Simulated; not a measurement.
A series of calculations on AlB2H5

## 1. Relaxation

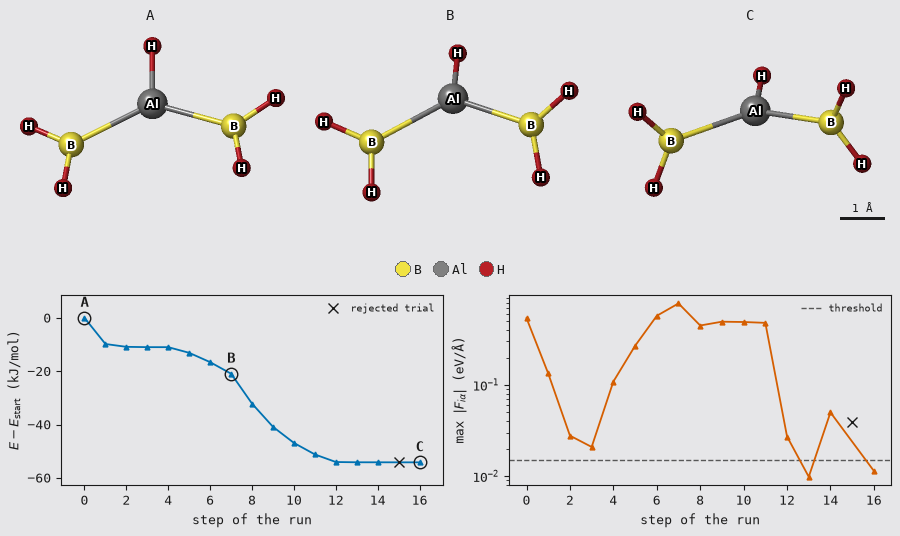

Frames of a relaxation of AlB₂H₅, marked on the history of the run. Style: ball-and-stick. Shown at a tilt.

The run was meant to prepare an end point of a later path (torsion) calculation, from a guessed geometry; whether the relaxed structure still is that end point isn't judged here.

These are results of an electronic-structure code, RKS B3LYP-D4/6-31G, not measurements. Settings: no spin polarisation; force threshold 0.015 eV/Å; at most 40 steps.

### Describe the path.

Over 15 accepted moves (16 points after the start) the energy falls by 54.2 kJ/mol. The largest force component goes from 0.54 to 0.011 eV/Å. The line search rejected the trial step at point 15 of the run, counted from 0. The forces were under the threshold at step 13 (counted from 0), but the run went on from there. The largest moves after the best rigid fit, 1.31 Å, are those of H atoms. By element the largest moves are H 1.31 Å, Al 0.32 Å, B 0.14 Å. Among the contacts that change: Al–H 1.584 → 1.623 Å, Al–B 2.102 → 2.122 Å, B–H 1.183 → 1.200 Å. Bond angles that change, for instance: B–Al–B 131.4° → 125.6°, B–Al–H 114.4° → 117.1°, H–B–H 112.9° → 115.0°. Among other motions, groups turn about Al–B by about 90°, Al–B by about 90°. From step 0 to 7: an H atom moves most (0.66 Å), energy −20.9 kJ/mol. From step 7 to 16: an H atom moves most (0.92 Å), energy −33.2 kJ/mol.

| step | E − E(0), kJ/mol | largest force component, eV/Å | note |
| --- | --- | --- | --- |
| 0 | 0.00 | 0.5402 |  |
| 1 | -9.80 | 0.1337 |  |
| 2 | -10.87 | 0.0278 |  |
| 3 | -10.98 | 0.0209 |  |
| 4 | -10.99 | 0.1090 |  |
| 5 | -13.11 | 0.2687 |  |
| 6 | -16.62 | 0.5732 |  |
| 7 | -20.95 | 0.7839 |  |
| 8 | -32.19 | 0.4489 |  |
| 9 | -40.88 | 0.4942 |  |
| 10 | -46.92 | 0.4903 |  |
| 11 | -51.23 | 0.4799 |  |
| 12 | -54.07 | 0.0272 |  |
| 13 | -54.17 | 0.0099 |  |
| 14 | -54.17 | 0.0501 |  |
| 15 | -54.16 | 0.0391 | rejected |
| 16 | -54.19 | 0.0114 |  |

## 2. Relaxation

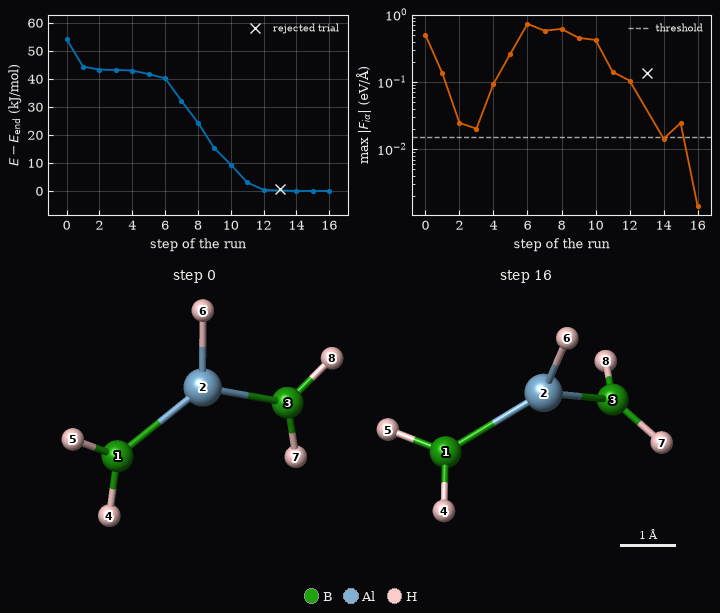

First and last geometry of a relaxation of AlB2H5, with the history of the run. The picture is a ball-and-stick view, seen from a free direction.

The run was meant to prepare an end point of a later path (torsion) calculation, from a guessed geometry; whether the relaxed structure still is that end point isn't judged here.

Theory: RKS B3LYP-D4/6-31G.

Input
```yaml
crystal:
  periodic: [false, false, false]
  atoms:
    - { symbol: B, position_ang: [-1.22006, 0.86765, -1.22862] }
    - { symbol: Al, position_ang: [0.25405, 0.47943, 0.21858] }
    - { symbol: B, position_ang: [0.97613, -1.32505, 1.01921] }
    - { symbol: H, position_ang: [-1.84345, 0.01895, -1.7678] }
    - { symbol: H, position_ang: [-1.51389, 1.95345, -1.58785] }
    - { symbol: H, position_ang: [0.94475, 1.77559, 0.81159] }
    - { symbol: H, position_ang: [0.5738, -2.38692, 0.6953] }
    - { symbol: H, position_ang: [1.82493, -1.38404, 1.84087] }
basis:
  gaussian: { orbitals: "6-31G" }
hamiltonian:
  xc: b3lyp
  dispersion: d4
relax:
  f_tol: 0.015
  max_steps: 40
output:
  orbitals: {}
```

Command:
```bash
dft run input.yaml --threads 1 --pin off --max-ram 2048MiB --backend cpu --events-out ev --progress --plain --runs-dir out
```

Q: Read the history and describe the run.

A: It converged. The largest moves after the best rigid fit, 1.32 Å, are those of H5 and H8. By element the largest moves are H 1.32 Å, Al 0.32 Å, B 0.14 Å. Some distances before and after: Al2–H6 1.584 → 1.623 Å, Al2–B3 2.102 → 2.123 Å, B1–H4 1.183 → 1.200 Å. Among the angles between lasting bonds that change: B1–Al2–B3 131.4° → 125.0°, B3–Al2–H6 114.2° → 117.5°, B1–Al2–H6 114.4° → 117.5°. Among other motions, groups turn about Al2–B3 by about 90°, B1–Al2 by about 90°. The energy falls by 54.3 kJ/mol in 15 accepted moves (16 points after the start). Largest force component: 0.5 eV/Å at the start, 0.0014 eV/Å at the end. The line search rejected the trial step at point 13 of the run, counted from 0. The forces were under the threshold at step 14 (counted from 0), but the run went on from there. Cost: 30 s on 1 thread of Intel(R) Xeon(R) Platinum 8488C (Sapphire Rapids), with other jobs on the host, peak memory 0.12 GiB.

```json
{"step": "0", "E − E(0), kJ/mol": "0.00", "largest force component, eV/Å": "0.5019", "note": ""}
{"step": "1", "E − E(0), kJ/mol": "-9.85", "largest force component, eV/Å": "0.1341", "note": ""}
{"step": "2", "E − E(0), kJ/mol": "-10.93", "largest force component, eV/Å": "0.0247", "note": ""}
{"step": "3", "E − E(0), kJ/mol": "-11.04", "largest force component, eV/Å": "0.0202", "note": ""}
{"step": "4", "E − E(0), kJ/mol": "-11.26", "largest force component, eV/Å": "0.0935", "note": ""}
{"step": "5", "E − E(0), kJ/mol": "-12.52", "largest force component, eV/Å": "0.2646", "note": ""}
{"step": "6", "E − E(0), kJ/mol": "-14.02", "largest force component, eV/Å": "0.7336", "note": ""}
{"step": "7", "E − E(0), kJ/mol": "-22.10", "largest force component, eV/Å": "0.5790", "note": ""}
{"step": "8", "E − E(0), kJ/mol": "-29.82", "largest force component, eV/Å": "0.6159", "note": ""}
{"step": "9", "E − E(0), kJ/mol": "-38.98", "largest force component, eV/Å": "0.4540", "note": ""}
{"step": "10", "E − E(0), kJ/mol": "-44.81", "largest force component, eV/Å": "0.4216", "note": ""}
{"step": "11", "E − E(0), kJ/mol": "-51.18", "largest force component, eV/Å": "0.1418", "note": ""}
{"step": "12", "E − E(0), kJ/mol": "-53.84", "largest force component, eV/Å": "0.1047", "note": ""}
{"step": "13", "E − E(0), kJ/mol": "-53.59", "largest force component, eV/Å": "0.1352", "note": "rejected"}
{"step": "14", "E − E(0), kJ/mol": "-54.23", "largest force component, eV/Å": "0.0144", "note": ""}
{"step": "15", "E − E(0), kJ/mol": "-54.25", "largest force component, eV/Å": "0.0245", "note": ""}
{"step": "16", "E − E(0), kJ/mol": "-54.26", "largest force component, eV/Å": "0.0014", "note": ""}
```

## 3. Path

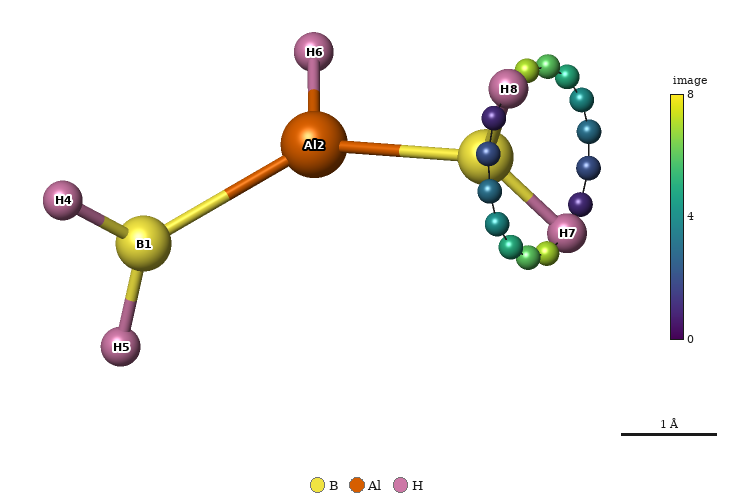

A nudged-elastic-band calculation for AlB2H5. Images are numbered from 0 (start) to 8 (end). The start is drawn whole; smaller spheres mark the moving atoms (H) in the later images, joined by lines and coloured by the number of the image. Style: ball-and-stick. Shown from a free direction.

Level of theory: RKS B3LYP-D4/6-31G. Set-up: 7 movable images; climbing image; force threshold 0.05 eV/Å; iteration limit 60; starting path through a guess of the saddle point.

Describe the path and its energy.

Answer. The motion is a rotation about the Al–B bond by about 180°. No bond forms or breaks between the ends. The two ends have the same energy, and the highest point, image 4, lies 5.03 kcal/mol above the start. The band converged in 16 iterations. The largest component of the band force went from 95 to 0.023 eV/Å. The climbing image converged on the top of the path. Its vibrational analysis gives one imaginary mode (270i cm⁻¹), as a transition state must have.
